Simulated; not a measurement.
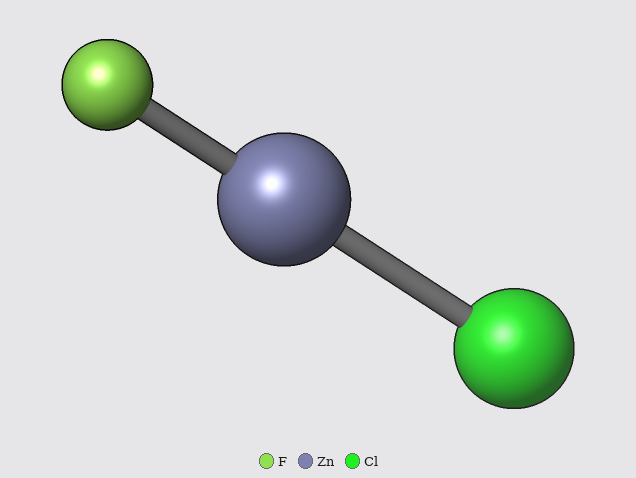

Simulated data, not a measurement (program: the program).

Rendered structure (ball-and-stick style). Every bond is drawn as one stick, whatever its order.

Geometry: relaxed with PBE0-D4/def2-TZVP with one coordinate held away from its value at the minimum.

Q: Give the formula.

A: ZnClF, 3 atoms: 1 zinc, 1 chlorine and 1 fluorine.

Q: How many bonds of each kind are drawn?

A: 1 F–Zn, 1 Cl–Zn.

Q: Give a SMILES string for it.

A: [F][Zn][Cl]

The run behind this (3 atoms in its input) took 3.9 s of wall time on 2 threads (processor not recorded). The program was a development build.
